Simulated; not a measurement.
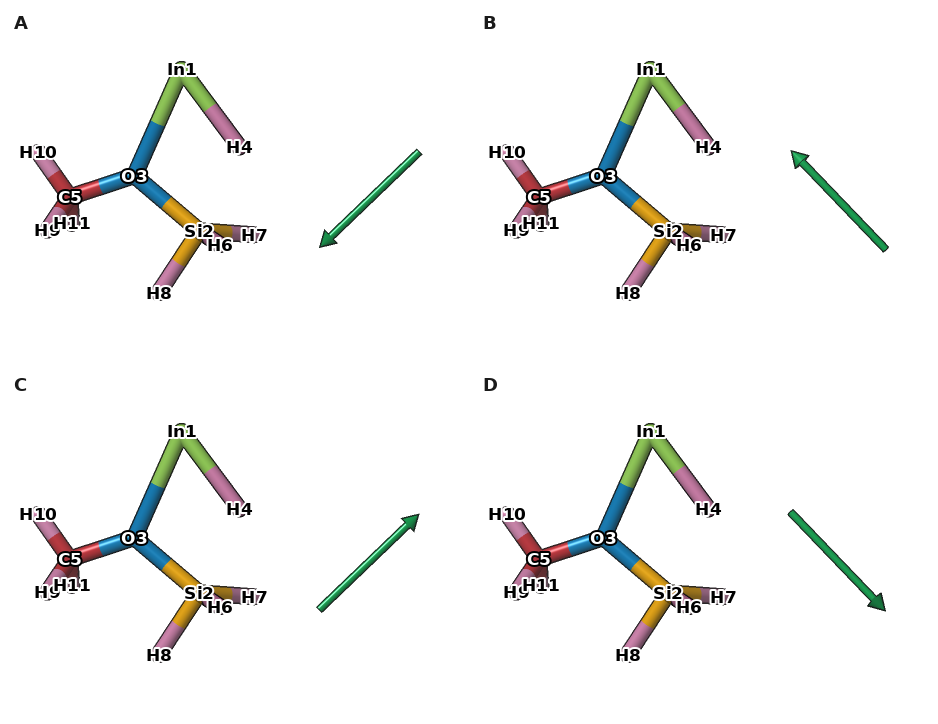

The same molecule four times, each with an arrow. Computed geometry: PBE0-D4/def2-TZVP optimisation. Method: RKS PBE0-D4/def2-TZVP, core potentials on In.

Question: Which arrow points along the dipole moment, from the negative to the positive end?

Answer: B. The dipole moment is 2.34 D; it points from the side of H6, H7 to the side of H10 (the outermost atoms at the two ends).

Run time: the PBE0-D4/def2-TZVP vibrational analysis behind this (11 atoms in its input) took 94 s on 8 threads of Arm Neoverse V1. The host was shared, and the program was a development build.
